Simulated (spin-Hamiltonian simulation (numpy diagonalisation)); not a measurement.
# Energy levels of tetrahedral Co²⁺ in a magnetic field

Levels of a spin Hamiltonian for high-spin Co²⁺ in a tetrahedral site with the field along x. Spin S = 3/2; g = 2.3257, 2.3536 and 2.3137 along x, y and z; D = −90000 MHz; E = −6060 MHz.

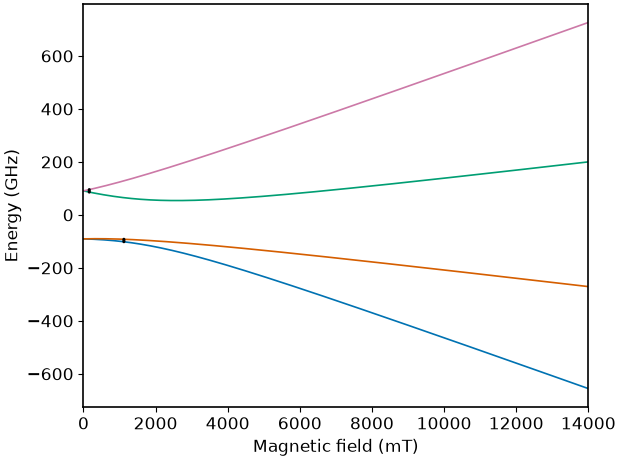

The diagram has 4 levels: 2S + 1 = 4 for the electron spin; the nucleus is left out. At zero field they fall into two groups, 181000 MHz apart. The splitting is the zero-field splitting of the electron spin. Short strokes mark the allowed transitions at 9.4 GHz: 161.2 mT and 1121.0 mT. Levels 2 and 3, counted from below, come closest at 1771 mT, where 154000 MHz still part them.

Values given without a source come from calculations.
